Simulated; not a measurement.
**Run report: InHBrCl$_{2}$F, geometry relaxation**

The run: geometry relaxation of InHBrCl$_{2}$F. Method and program: RKS PBE0/def2-SVP.

The input holds or restrains some coordinates. It belongs to a series of runs on one base structure; here: pulled along the bonds that form and break, towards end B.

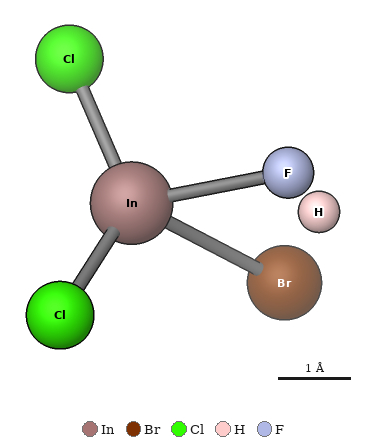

*The input geometry (ball-and-stick view, seen at a tilt). Sticks mark near contacts.*

Bond lengths as drawn: Br–In 3.06 Å, Cl–In 2.29 Å and F–In 2.36 Å.

### The input
```yaml
crystal:
  periodic: [false, false, false]
  atoms:
    - { symbol: In, position_ang: [-0.5266, -0.5235, -0.4314] }
    - { symbol: Br, position_ang: [1.4903, 1.7458, -0.805] }
    - { symbol: Cl, position_ang: [0.2802, -2.6008, -0.9772] }
    - { symbol: Cl, position_ang: [-2.7269, 0.1251, -0.3902] }
    - { symbol: H, position_ang: [1.0586, 1.0347, 1.002] }
    - { symbol: F, position_ang: [0.4243, 0.2188, 1.6019] }
basis:
  gaussian: { orbitals: def2-SVP }
hamiltonian:
  xc: pbe0
relax:
  f_tol: 0.15
  max_steps: 25
  restrain:
    - { distance: [0, 5], at: 1.99, k: 30.0 }
    - { distance: [4, 1], at: 1.51, k: 30.0 }
    - { distance: [0, 1], at: 3.92, k: 30.0 }
    - { distance: [4, 5], at: 2.18, k: 30.0 }
```

Command:
```bash
dft run input.yaml --threads 2 --pin off --max-ram 3072MiB --backend cpu --events-out ev --progress --plain --runs-dir out
```

### Output
```
The last accepted step is kept in [file] (removed where the run ends without a failure and the disk answers)
Engine: dft, x86_64-unknown-linux-gnu
Functional definition: PBE0
  parameter a = 0.25
  parameter kappa = 0.804
  parameter beta = 0.06672455060314922
  exchange = (1 - a)*pbe_x(kappa = kappa, mu = beta*pi^2/3) + a*exact_x
  correlation = pbe_c(beta = beta)
1228 factors; integrals over basis functions are off by at most 2.0e-4 eV
mean field evaluation 1: about -102962.2021 eV, gradient 3.4e1 eV
mean field evaluation 2: about -102958.7255 eV, gradient 5.7e1 eV
mean field evaluation 4: about -102964.6667 eV, gradient 2.4e0 eV
mean field evaluation 8: about -102964.7070 eV, gradient 8.2e-2 eV
mean field evaluation 16: about -102964.7070 eV, gradient 2.5e-5 eV
mean field -102964.70700280 eV, -3783.8831903679 hartree, gradient 2.5e-5 eV, S^2 0.000000; 0 other end points of the search recorded, 0 dependent functions left out
the calculation of the forces begins
reference -102964.70703873 eV, -3783.8831916882 hartree; 50, 50 occupied and 63, 63 virtual orbitals, 1228 factors
relax step   1: F+E_penalty+E_count = -102964.70700280 eV  Δ(F+E_penalty+E_count) = +0.000e0 eV  max|allowed force component| = 2.336e0 eV/Å  E_restraint = 31.22225416 eV  max|allowed force component, restraints' pulls added| = 2.719e1 eV/Å  Δτ_max = 0.0000 Å  (28 SCF iters, accepted)
  distance In 0 - F 5 = 2.3642 Å
  distance H 4 - Br 1 = 1.9893 Å
  distance In 0 - Br 1 = 3.0590 Å
  distance H 4 - F 5 = 1.1950 Å
these checks for a lower state are left out or cut short: starts, cluster_reference, orbital_swaps, neighbouring_geometries, increment
1228 factors; integrals over basis functions are off by at most 3.2e-4 eV
mean field -102964.13518970 eV, -3783.8621766239 hartree, gradient 1.4e-5 eV, S^2 0.000000; 0 other end points of the search recorded, 0 dependent functions left out
the calculation of the forces begins
reference -102964.13522612 eV, -3783.8621779624 hartree; 50, 50 occupied and 63, 63 virtual orbitals, 1228 factors
relax step   2: F+E_penalty+E_count = -102964.13518970 eV  Δ(F+E_penalty+E_count) = +5.718e-1 eV  max|allowed force component| = 2.254e0 eV/Å  E_restraint = 14.93434671 eV  max|allowed force component, restraints' pulls added| = 1.906e1 eV/Å  Δτ_max = 0.1924 Å  (36 SCF iters, accepted)
  distance In 0 - F 5 = 2.2476 Å
  distance H 4 - Br 1 = 1.8008 Å
  distance In 0 - Br 1 = 3.3281 Å
  distance H 4 - F 5 = 1.4769 Å
these checks for a lower state are left out or cut short: starts, cluster_reference, orbital_swaps, neighbouring_geometries, increment
1228 factors; integrals over basis functions are off by at most 5.3e-4 eV
mean field evaluation 32: about -102964.3118 eV, gradient 1.6e-5 eV
mean field -102964.31178931 eV, -3783.8686665398 hartree, gradient 1.5e-5 eV, S^2 0.000000; 0 other end points of the search recorded, 0 dependent functions left out
the calculation of the forces begins
reference -102964.31182608 eV, -3783.8686678911 hartree; 50, 50 occupied and 63, 63 virtual orbitals, 1228 factors
relax step   3: F+E_penalty+E_count = -102964.31178931 eV  Δ(F+E_penalty+E_count) = -1.766e-1 eV  max|allowed force component| = 2.200e0 eV/Å  E_restraint = 5.32037324 eV  max|allowed force component, restraints' pulls added| = 1.037e1 eV/Å  Δτ_max = 0.1901 Å  (37 SCF iters, accepted)
  distance In 0 - F 5 = 2.1391 Å
  distance H 4 - Br 1 = 1.6309 Å
  distance In 0 - Br 1 = 3.5088 Å
  distance H 4 - F 5 = 1.7943 Å
these checks for a lower state are left out or cut short: starts, cluster_reference, orbital_swaps, neighbouring_geometries, increment
1228 factors; integrals over basis functions are off by at most 8.5e-4 eV
mean field -102964.64682793 eV, -3783.8809789821 hartree, gradient 2.5e-5 eV, S^2 0.000000; 0 other end points of the search recorded, 0 dependent functions left out
the calculation of the forces begins
reference -102964.64686510 eV, -3783.8809803481 hartree; 50, 50 occupied and 63, 63 virtual orbitals, 1228 factors
relax step   4: F+E_penalty+E_count = -102964.64682793 eV  Δ(F+E_penalty+E_count) = -3.350e-1 eV  max|allowed force component| = 1.086e0 eV/Å  E_restraint = 0.45978937 eV  max|allowed force component, restraints' pulls added| = 2.999e0 eV/Å  Δτ_max = 0.1910 Å  (30 SCF iters, accepted)
  distance In 0 - F 5 = 2.0021 Å
  distance H 4 - Br 1 = 1.4913 Å
  distance In 0 - Br 1 = 3.7644 Å
  distance H 4 - F 5 = 2.1030 Å
these checks for a lower state are left out or cut short: starts, cluster_reference, orbital_swaps, neighbouring_geometries, increment
1228 factors; integrals over basis functions are off by at most 9.2e-4 eV
mean field -102964.67945890 eV, -3783.8821781483 hartree, gradient 7.9e-6 eV, S^2 0.000000; 0 other end points of the search recorded, 0 dependent functions left out
the calculation of the forces begins
reference -102964.67949556 eV, -3783.8821794953 hartree; 50, 50 occupied and 63, 63 virtual orbitals, 1228 factors
relax step   5: F+E_penalty+E_count = -102964.67945890 eV  Δ(F+E_penalty+E_count) = -3.263e-2 eV  max|allowed force component| = 1.027e0 eV/Å  E_restraint = 0.04688086 eV  max|allowed force component, restraints' pulls added| = 6.824e-1 eV/Å  Δτ_max = 0.2000 Å  (29 SCF iters, accepted)
  distance In 0 - F 5 = 1.9828 Å
  distance H 4 - Br 1 = 1.4813 Å
  distance In 0 - Br 1 = 3.8773 Å
  distance H 4 - F 5 = 2.1594 Å
these checks for a lower state are left out or cut short: starts, cluster_reference, orbital_swaps, neighbouring_geometries, increment
1228 factors; integrals over basis functions are off by at most 8.8e-4 eV
mean field -102964.68819563 eV, -3783.8824992169 hartree, gradient 9.6e-6 eV, S^2 0.000000; 0 other end points of the search recorded, 0 dependent functions left out
the calculation of the forces begins
reference -102964.68823248 eV, -3783.8825005713 hartree; 50, 50 occupied and 63, 63 virtual orbitals, 1228 factors
relax step   6: F+E_penalty+E_count = -102964.68819563 eV  Δ(F+E_penalty+E_count) = -8.737e-3 eV  max|allowed force component| = 9.283e-1 eV/Å  E_restraint = 0.02068878 eV  max|allowed force component, restraints' pulls added| = 4.978e-2 eV/Å  Δτ_max = 0.1364 Å  (30 SCF iters, accepted)
  distance In 0 - F 5 = 1.9782 Å
  distance H 4 - Br 1 = 1.4759 Å
  distance In 0 - Br 1 = 3.9127 Å
  distance H 4 - F 5 = 2.1749 Å
1228 factors; integrals over basis functions are off by at most 8.8e-4 eV
mean field evaluation 64: about -102964.6882 eV, gradient 1.4e-1 eV
```

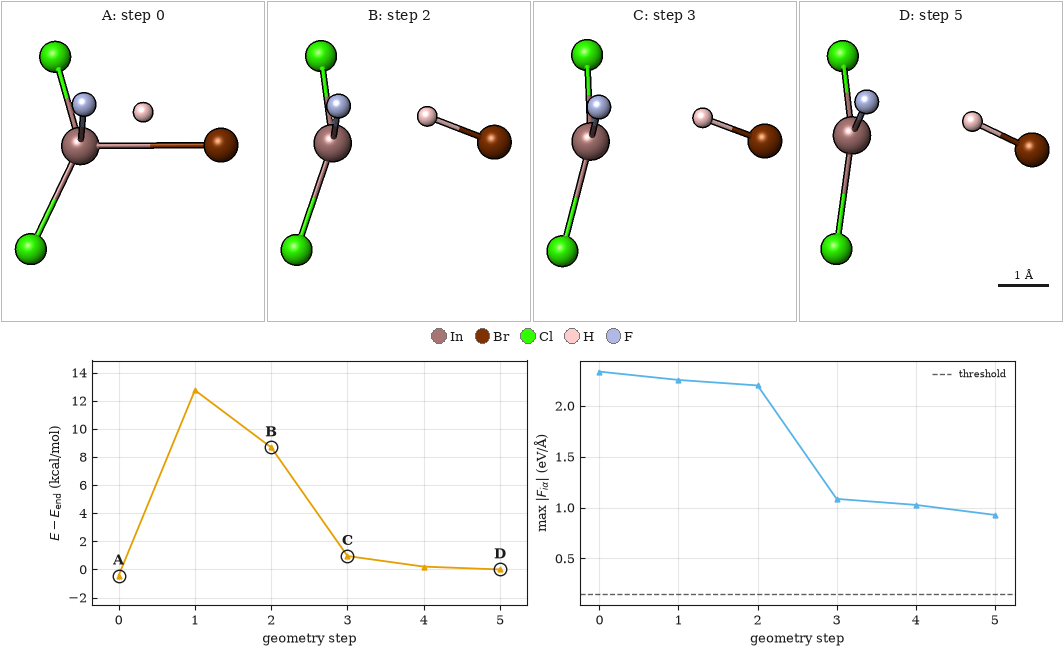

*Frames of the restrained relaxation (ball-and-stick view, seen at a tilt) above the curves, on which the letters mark them (the first geometry is step 0 here and step 1 in the log).*

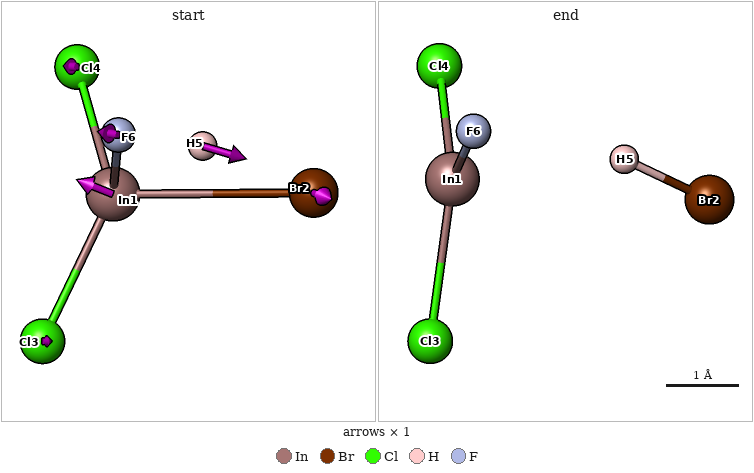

*Before (left) and after (right) the restrained relaxation, at one scale (ball-and-stick view, seen at a tilt). The pink arrows give the displacements, at true length.*

H5 moves most after the best rigid fit: 0.66 Å. Largest moves by element: H 0.66 Å, In 0.58 Å, Br 0.49 Å, F 0.41 Å, Cl 0.29 Å. Distances before and after: In1–Br2 3.059 → 3.913 Å, Br2–H5 1.989 → 1.476 Å, In1–F6 2.364 → 1.978 Å, In1–Cl3 2.294 → 2.310 Å. New bonds form: Br2–H5 (1.99 → 1.48 Å). Among the angles that change: Cl4–In1–F6 106.4° → 116.6°, Cl3–In1–F6 110.3° → 116.4°. After 5 geometry steps the energy has risen by 0.43 kcal/mol. Largest force component: 2.3 eV/Å at the start, 0.93 eV/Å at the end. (Atoms are counted from 1 in the order of the input.)

```
mean field -102964.68819563 eV, -3783.8824992169 hartree, gradient 9.6e-6 eV, S^2 0.000000; 1 other end points of the search recorded, 0 dependent functions left out
the calculation of the forces begins
reference -102964.68823248 eV, -3783.8825005713 hartree; 50, 50 occupied and 63, 63 virtual orbitals, 1228 factors
Total energy: -102964.68823248 eV, -3783.8825005713 hartree
Atom 0 at    -0.814783    -0.793256    -0.006162 Å, force     0.273166     0.243609     0.274102 eV/Å
Atom 1 at     1.916586     1.931035    -0.659598 Å, force    -0.470783    -0.479343     0.928264 eV/Å
Atom 2 at     0.315729    -2.482079    -1.103877 Å, force    -0.017947    -0.020998    -0.014755 eV/Å
Atom 3 at    -2.962892    -0.055304    -0.439764 Å, force     0.026301     0.000818    -0.011059 eV/Å
Atom 4 at     1.455939     1.407496     0.641209 Å, force     0.241641     0.264306    -0.796780 eV/Å
Atom 5 at     0.089321    -0.007792     1.568291 Å, force    -0.052377    -0.008392    -0.379772 eV/Å
Dipole moment:    -0.145257    -0.130916    -0.012985 e Å
```

### Trajectory as extended XYZ (Å, eV, eV/Å), 6 frames, from step=1 to step=6
```
6
Properties=species:S:1:pos:R:3:forces:R:3 step=1 energy=-102964.70700
In   -0.5266   -0.5235   -0.4314    1.4887   1.5395   0.7613
Br    1.4903    1.7458   -0.8050   -1.1840  -1.3996   0.9333
Cl    0.2802   -2.6008   -0.9772    0.1551  -0.1923  -0.0519
Cl   -2.7269    0.1251   -0.3902   -0.2219   0.1359  -0.0091
H     1.0586    1.0347    1.0020   -1.4801  -1.8614   0.7026
F     0.4243    0.2188    1.6019    1.2422   1.7780  -2.3362
6
Properties=species:S:1:pos:R:3:forces:R:3 step=2 energy=-102964.13519
In   -0.6038   -0.6243   -0.3292    1.6769   1.4256   1.7803
Br    1.5894    1.8459   -0.7339   -1.1360  -1.4840   1.9804
Cl    0.2825   -2.6083   -0.9776    0.3126  -0.4898  -0.2429
Cl   -2.7355    0.1268   -0.3890   -0.6902   0.3244  -0.1146
H     1.1330    1.1382    0.8578   -0.3846  -0.3595  -1.1488
F     0.3343    0.1217    1.5721    0.2213   0.5833  -2.2543
6
Properties=species:S:1:pos:R:3:forces:R:3 step=3 energy=-102964.31179
In   -0.6542   -0.6948   -0.2461    1.4901   1.1030   2.1948
Br    1.6531    1.9111   -0.6900   -0.9660  -1.3297   2.2004
Cl    0.2868   -2.6146   -0.9815    0.3594  -0.5844  -0.3703
Cl   -2.7449    0.1315   -0.3911   -0.8557   0.3976  -0.2241
H     1.2249    1.2570    0.7413    0.3185   0.5501  -1.8629
F     0.2342    0.0099    1.5676   -0.3465  -0.1365  -1.9379
6
Properties=species:S:1:pos:R:3:forces:R:3 step=4 energy=-102964.64683
In   -0.7249   -0.7960   -0.1310    0.6799   0.4893   1.0702
Br    1.7385    2.0025   -0.6515   -0.5194  -0.7052   1.0856
Cl    0.2980   -2.6348   -0.9955    0.2220  -0.4064  -0.3197
Cl   -2.7739    0.1438   -0.4008   -0.5988   0.2531  -0.2414
H     1.3276    1.3833    0.6415    0.2505   0.3787  -0.9177
F     0.1346   -0.0987    1.5374   -0.0342  -0.0095  -0.6770
6
Properties=species:S:1:pos:R:3:forces:R:3 step=5 energy=-102964.67946
In   -0.8172   -0.8355    0.0405    0.5482   0.4066   0.2696
Br    1.7899    1.9407   -0.6869   -0.3717  -0.5812   1.0266
Cl    0.3467   -2.4700   -1.0978   -0.0247  -0.0986   0.0093
Cl   -2.8760    0.0402   -0.4838   -0.2095   0.0203  -0.0253
H     1.4591    1.3454    0.6286    0.1453   0.3752  -0.8895
F     0.0976   -0.0208    1.5996   -0.0876  -0.1223  -0.3908
6
Properties=species:S:1:pos:R:3:forces:R:3 step=6 energy=-102964.68820
In   -0.8148   -0.7933   -0.0062    0.2732   0.2436   0.2741
Br    1.9166    1.9310   -0.6596   -0.4708  -0.4793   0.9283
Cl    0.3157   -2.4821   -1.1039   -0.0179  -0.0210  -0.0148
Cl   -2.9629   -0.0553   -0.4398    0.0263   0.0008  -0.0111
H     1.4559    1.4075    0.6412    0.2416   0.2643  -0.7968
F     0.0893   -0.0078    1.5683   -0.0524  -0.0084  -0.3798
```

### Key numbers

| quantity | value |
| --- | --- |
| outcome | converged under the restraints of the input |
| total energy | −102964.6882 eV |
| mean-field energy | −102964.6882 eV |
| largest force (length of the vector) at the end, held atoms and coordinates included | 1.146 eV/Å |
| hardware | 2 threads of AMD EPYC (Zen 4), 16 GiB of memory available, shared host |
| wall time | 22 s (CPU time 41 s) |
| peak memory | 0.34 GiB |
